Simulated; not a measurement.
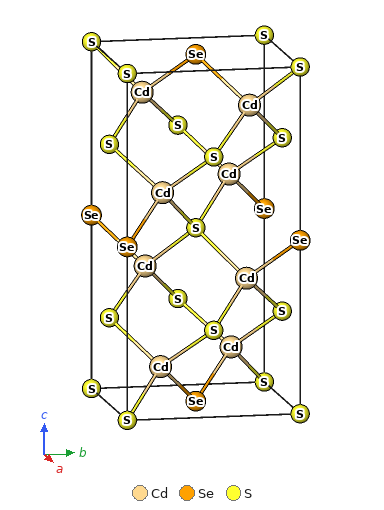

The image is a ball-and-stick drawing of a crystal, viewed slightly off an axis. The wireframe shows the conventional unit cell. Cell: a = 5.99 Å, b = 5.99 Å, c = 11.98 Å, α = 90.00°, β = 90.00°, γ = 90.00°.

Origin of the cell: a structure type filled with these elements by a generator (whether the compound takes this form wasn't checked). Earlier steps of the study may have refined or changed the cell and positions. An electronic-structure calculation with the program was run on it.

Question: In words:

Answer: The solid is Cd₄SeS₃. It is body-centred tetragonal, space group I-42m (No. 121). With Z = 2, the cell contains 8 Cd, 2 Se, 6 S. About every Cd there are three S and one Se in a tetrahedral arrangement (about 2.6 Å to S, 2.7 Å to Se). Each Se atom is coordinated by four Cd in a tetrahedral arrangement at about 2.7 Å. The neighbours of S are four Cd in a tetrahedral arrangement at about 2.6 Å. The bonds build a three-dimensional framework.

Method used: unnamed code, DFT PBE, scalar-relativistic, plane waves, PAW. It ran with 420 eV cutoff, k-points about 0.25 Å⁻¹ apart, Gaussian smearing of 0.02 eV, no spin polarisation.

Question: Is the electronic structure metallic or gapped?

Answer: A semiconductor at this level, with a gap of 0.89 eV, direct.

Question: How are the electrons shared out in a Bader analysis?

Answer: Cd +0.82 e; Se -0.73 e; S -0.85 e.

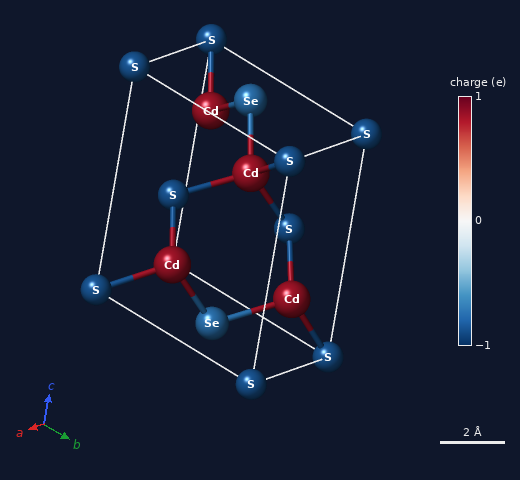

The atoms coloured by those charges. The run's cell of 8 atoms is drawn in a reduced setting, so axes and origin can differ from the first picture.

Question: Does the calculation find this structure at rest?

Answer: Yes. The largest force is 0.01 eV/Å. The pressure is 0.0 GPa, close to zero.

The PBE single point behind this (8 atoms in its input) took 4.8 min (wall time) on one thread of Intel Xeon Platinum 8488C (Sapphire Rapids), with a peak memory of 1.4 GiB. The command was `dft run input.yaml --threads 1 --pin off --max-ram 2560MiB --backend cpu --events-out ev --progress --plain --runs-dir out`. The host was shared with other jobs. The program was a development build.
